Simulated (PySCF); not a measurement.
# Run report: C3H8SSi, geometry relaxation

C3H8SSi, SMILES C=CC[SiH2]S, computed with PBE0-D3(BJ)/def2-SVP geometry optimisation, gas phase (PySCF 2.14.0).

It belongs to a series of runs on one base structure; here: H on Si replaced by allyl.

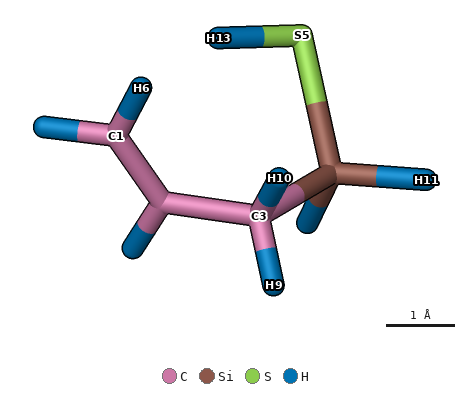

Fig. 1: The input geometry (stick view, seen at a tilt; atoms are numbered from 1 in the order of the input). Bond lengths as drawn: C–C 1.31 to 1.48 Å, C–H 1.07 to 1.11 Å, C–Si 1.95 Å, H–S 1.36 Å, H–Si 1.44 to 1.46 Å and S–Si 2.12 Å.

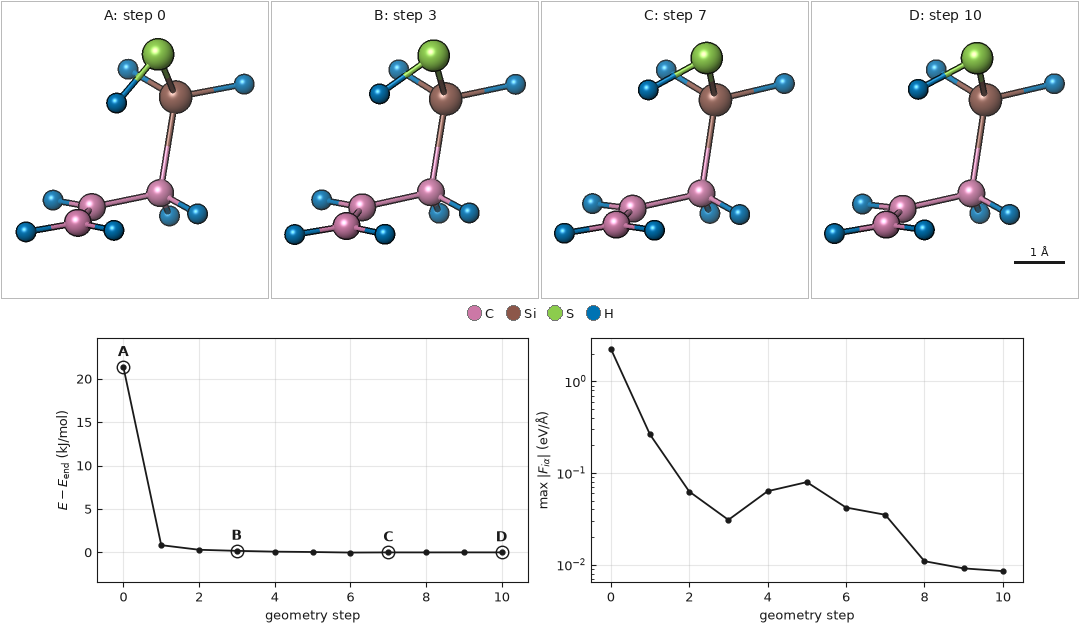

Fig. 2: Frames of the relaxation (ball-and-stick view, seen at a tilt) above the curves, on which the letters mark them (steps are counted from 0).

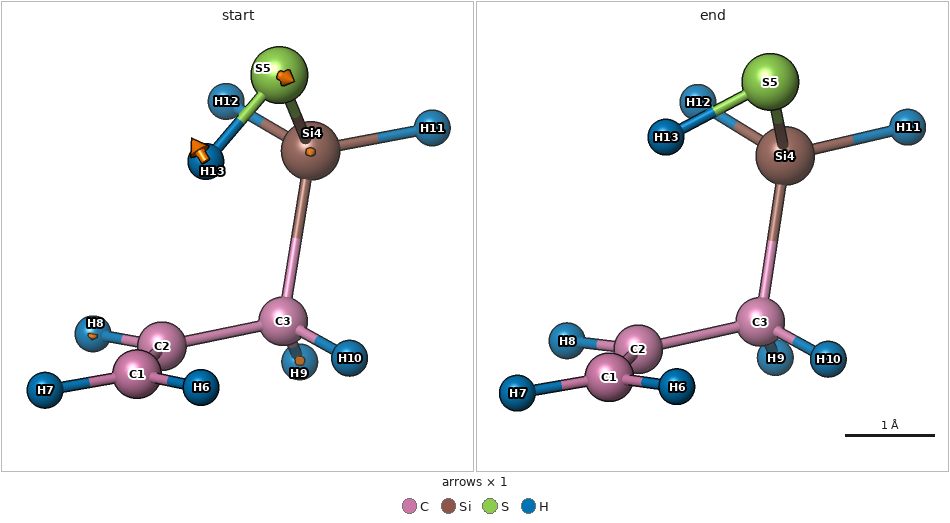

Fig. 3: Before (left) and after (right) the relaxation, at one scale (ball-and-stick view, seen at a tilt). The orange arrows give the displacements, at true length. H13 moves most after the best rigid fit: 0.34 Å. By element the largest moves are H 0.34 Å, S 0.23 Å, Si 0.08 Å, C 0.05 Å. Distances before and after: C3–Si4 1.953 → 1.896 Å, Si4–H11 1.442 → 1.492 Å, Si4–H12 1.457 → 1.496 Å, C1–C2 1.307 → 1.337 Å. Among the angles that change: H11–Si4–H12 113.2° → 109.1°, Si4–S5–H13 96.3° → 92.9°, C2–C1–H6 124.8° → 121.5°. After 10 geometry steps the energy has fallen by 21.3 kJ/mol. Largest force component: 2.3 eV/Å at the start, 0.0085 eV/Å at the end. (Atoms are counted from 1 in the order of the input.)

These pictures come from the run below.

**Input**
```
{"job": {"xc": "PBE0", "basis": "def2-SVP", "d3": "d3bj", "grid": 1, "shake": 0.01, "kind": "geom"}, "charge": 0, "multiplicity": 1}
C     -1.108460     1.486230     0.606590
C     -1.150160     0.327380     0.003010
C     -0.436400    -0.870350     0.488070
Si     1.217120    -1.150880    -0.512940
S      2.402370     0.595110    -0.322000
H     -0.617380     1.671540     1.534960
H     -1.639220     2.361530     0.198950
H     -1.661300     0.209470    -0.933710
H     -1.047300    -1.746680     0.420000
H     -0.168350    -0.750540     1.561720
H      1.957210    -2.253550     0.048390
H      0.882260    -1.340100    -1.917760
H      1.375420     1.443940    -0.064200
```

The first line tells a small driver script what to run in PySCF; the rest is the geometry in Å.

Launched with:
```bash
OMP_NUM_THREADS=1 python <driver script> task.json out
```

**The program's output**
```
step   0  E = -806.11678859  max force = 0.044262
step   1  E = -806.12459986  max force = 0.005116
step   2  E = -806.12480209  max force = 0.001221
step   3  E = -806.12484995  max force = 0.000599
step   4  E = -806.12488464  max force = 0.001231
step   5  E = -806.12490040  max force = 0.001547
step   6  E = -806.12492466  max force = 0.000816
step   7  E = -806.12491766  max force = 0.000681
step   8  E = -806.12491799  max force = 0.000212
step   9  E = -806.12491660  max force = 0.000177
step  10  E = -806.12491683  max force = 0.000165
optimisation converged
```

**Trajectory as extended XYZ (Å, eV, eV/Å), 8 of the 11 frames kept, from step=0 to step=10**
```
13
Properties=species:S:1:pos:R:3:forces:R:3 step=0 energy=-21935.55511
C    -1.1085    1.4862    0.6066   -0.9642   2.2761  -0.2850
C    -1.1502    0.3274    0.0030    0.5012  -1.4802  -0.0822
C    -0.4364   -0.8703    0.4881    1.4264   0.4733   0.3399
Si    1.2171   -1.1509   -0.5129   -1.3888   0.9497   0.7049
S     2.4024    0.5951   -0.3220    0.4964   0.4672   0.2201
H    -0.6174    1.6715    1.5350    0.5795  -0.0840   0.9604
H    -1.6392    2.3615    0.1989    0.1297  -0.2179  -0.0119
H    -1.6613    0.2095   -0.9337   -0.5096   0.0685  -0.7314
H    -1.0473   -1.7467    0.4200   -0.5902  -1.0456  -0.2164
H    -0.1683   -0.7505    1.5617    0.0621  -0.0707  -0.3556
H     1.9572   -2.2536    0.0484    0.5167  -0.8226   0.2428
H     0.8823   -1.3401   -1.9178   -0.1788  -0.3544  -0.6763
H     1.3754    1.4439   -0.0642   -0.0803  -0.1593  -0.1095
13
Properties=species:S:1:pos:R:3:forces:R:3 step=1 energy=-21935.76767
C    -1.1248    1.5750    0.6199    0.1119  -0.0937   0.1091
C    -1.1355    0.3745    0.0283   -0.0331   0.0799  -0.1516
C    -0.4251   -0.8360    0.5232    0.0052  -0.2631  -0.0337
Si    1.1768   -1.1784   -0.4581   -0.1115   0.0220   0.0738
S     2.4679    0.5291   -0.2714   -0.1272  -0.0216  -0.0216
H    -0.6151    1.7365    1.5785   -0.0376  -0.0137  -0.0858
H    -1.6336    2.4305    0.1759   -0.0662   0.0760  -0.0360
H    -1.6630    0.2741   -0.9327    0.0425  -0.0207   0.0906
H    -1.0642   -1.7400    0.4446    0.1157   0.1431  -0.0389
H    -0.1467   -0.7243    1.5826    0.0533   0.0019   0.0291
H     1.9208   -2.3477    0.0973   -0.0152   0.0316   0.0402
H     0.8326   -1.4968   -1.8804   -0.0185   0.0692   0.0225
H     1.4154    1.3797   -0.3938    0.0807  -0.0111   0.0024
13
Properties=species:S:1:pos:R:3:forces:R:3 step=3 energy=-21935.77447
C    -1.1226    1.5675    0.6064   -0.0151   0.0202  -0.0308
C    -1.1362    0.3623    0.0263    0.0120   0.0069   0.0199
C    -0.4229   -0.8456    0.5290   -0.0047  -0.0013   0.0305
Si    1.1670   -1.1675   -0.4506    0.0113  -0.0009  -0.0090
S     2.4672    0.5275   -0.2541    0.0126  -0.0105   0.0157
H    -0.6066    1.7408    1.5561    0.0089  -0.0046   0.0087
H    -1.6429    2.4184    0.1586    0.0040  -0.0104   0.0061
H    -1.6704    0.2460   -0.9253   -0.0120  -0.0049  -0.0069
H    -1.0525   -1.7470    0.4374   -0.0058  -0.0254  -0.0061
H    -0.1389   -0.7376    1.5886   -0.0125   0.0090  -0.0070
H     1.9093   -2.3378    0.1020    0.0097   0.0022  -0.0014
H     0.8146   -1.4529   -1.8758   -0.0036   0.0123  -0.0044
H     1.4404    1.4021   -0.3847   -0.0048   0.0073  -0.0151
13
Properties=species:S:1:pos:R:3:forces:R:3 step=4 energy=-21935.77542
C    -1.1289    1.5648    0.5975    0.0161  -0.0131   0.0011
C    -1.1431    0.3538    0.0301   -0.0057  -0.0284  -0.0132
C    -0.4249   -0.8519    0.5346    0.0169   0.0633  -0.0007
Si    1.1683   -1.1589   -0.4462   -0.0028   0.0008   0.0050
S     2.4761    0.5275   -0.2362    0.0123   0.0116   0.0262
H    -0.6048    1.7444    1.5414    0.0060   0.0169   0.0152
H    -1.6541    2.4107    0.1466    0.0021  -0.0108   0.0031
H    -1.6844    0.2263   -0.9157   -0.0165   0.0038  -0.0174
H    -1.0483   -1.7563    0.4357   -0.0125  -0.0324   0.0078
H    -0.1438   -0.7438    1.5945   -0.0097  -0.0007   0.0049
H     1.9139   -2.3305    0.0991    0.0049  -0.0079  -0.0165
H     0.8166   -1.4233   -1.8756   -0.0028  -0.0063   0.0008
H     1.4628    1.4134   -0.3918   -0.0082   0.0034  -0.0163
13
Properties=species:S:1:pos:R:3:forces:R:3 step=6 energy=-21935.77651
C    -1.1314    1.5495    0.5816   -0.0060   0.0129  -0.0105
C    -1.1596    0.3308    0.0312    0.0130  -0.0357   0.0186
C    -0.4296   -0.8657    0.5418    0.0090   0.0312  -0.0420
Si    1.1746   -1.1377   -0.4331   -0.0067   0.0049   0.0187
S     2.4743    0.5500   -0.1859   -0.0040   0.0211   0.0165
H    -0.5902    1.7479    1.5128    0.0026  -0.0168  -0.0063
H    -1.6633    2.3881    0.1262   -0.0112   0.0101  -0.0019
H    -1.7188    0.1895   -0.9028    0.0007   0.0128   0.0035
H    -1.0368   -1.7811    0.4349    0.0010  -0.0016   0.0182
H    -0.1590   -0.7534    1.6036    0.0011  -0.0094   0.0096
H     1.9342   -2.3089    0.0941   -0.0022  -0.0091  -0.0193
H     0.8318   -1.3719   -1.8699    0.0034  -0.0152   0.0027
H     1.4792    1.4390   -0.4207   -0.0006  -0.0054  -0.0079
13
Properties=species:S:1:pos:R:3:forces:R:3 step=7 energy=-21935.77631
C    -1.1369    1.5419    0.5713    0.0195  -0.0248   0.0316
C    -1.1670    0.3182    0.0321   -0.0276   0.0101  -0.0350
C    -0.4279   -0.8719    0.5432   -0.0018  -0.0014  -0.0015
Si    1.1825   -1.1255   -0.4253    0.0024   0.0066   0.0071
S     2.4647    0.5732   -0.1553   -0.0071  -0.0022  -0.0048
H    -0.5848    1.7402    1.4959   -0.0035   0.0232  -0.0045
H    -1.6747    2.3786    0.1181   -0.0020  -0.0134   0.0027
H    -1.7358    0.1711   -0.8952    0.0055  -0.0094  -0.0026
H    -1.0261   -1.7936    0.4379    0.0021   0.0120   0.0048
H    -0.1618   -0.7579    1.6063    0.0086  -0.0027   0.0019
H     1.9513   -2.2960    0.0900   -0.0024   0.0005   0.0009
H     0.8486   -1.3535   -1.8652    0.0061   0.0004  -0.0010
H     1.4734    1.4514   -0.4398    0.0002   0.0012   0.0006
13
Properties=species:S:1:pos:R:3:forces:R:3 step=9 energy=-21935.77629
C    -1.1485    1.5327    0.5696   -0.0091   0.0026  -0.0066
C    -1.1724    0.3083    0.0315    0.0029   0.0049   0.0087
C    -0.4223   -0.8748    0.5429    0.0000  -0.0059   0.0032
Si    1.1912   -1.1163   -0.4224    0.0010  -0.0016  -0.0044
S     2.4612    0.5901   -0.1461    0.0001  -0.0002  -0.0052
H    -0.5929    1.7445    1.4890   -0.0002  -0.0091   0.0001
H    -1.6980    2.3615    0.1165   -0.0016   0.0018  -0.0021
H    -1.7443    0.1544   -0.8925    0.0006  -0.0021   0.0006
H    -1.0138   -1.8008    0.4402    0.0006  -0.0011  -0.0002
H    -0.1559   -0.7583    1.6058    0.0037   0.0031  -0.0017
H     1.9653   -2.2834    0.0925    0.0017   0.0035   0.0055
H     0.8657   -1.3440   -1.8643    0.0018   0.0026  -0.0003
H     1.4701    1.4623   -0.4487   -0.0015   0.0015   0.0024
13
Properties=species:S:1:pos:R:3:forces:R:3 step=10 energy=-21935.77629
C    -1.1526    1.5302    0.5694   -0.0080   0.0036  -0.0057
C    -1.1736    0.3060    0.0311    0.0064  -0.0015   0.0085
C    -0.4203   -0.8750    0.5429   -0.0019  -0.0026   0.0003
Si    1.1936   -1.1139   -0.4222    0.0003  -0.0026  -0.0053
S     2.4604    0.5950   -0.1474    0.0018   0.0019  -0.0027
H    -0.5970    1.7418    1.4889   -0.0006  -0.0037   0.0006
H    -1.7038    2.3582    0.1168   -0.0015   0.0009  -0.0010
H    -1.7452    0.1500   -0.8928    0.0002  -0.0004  -0.0004
H    -1.0098   -1.8023    0.4411    0.0010  -0.0039   0.0007
H    -0.1533   -0.7571    1.6055    0.0018   0.0027  -0.0010
H     1.9695   -2.2789    0.0949    0.0024   0.0033   0.0036
H     0.8697   -1.3432   -1.8641    0.0006   0.0009   0.0004
H     1.4679    1.4654   -0.4501   -0.0024   0.0014   0.0018
```

**Key numbers**

| quantity | value |
| --- | --- |
| outcome | converged |
| total energy | −806.124917 hartree |
| dipole moment | 1.75 D |
| point group | C1 |
| hardware | 1 CPU thread, shared host |
| wall time | 96 s |
| peak memory | 0.52 GiB |

Hardware: one thread of Arm Neoverse N1. The machine was shared with other jobs.
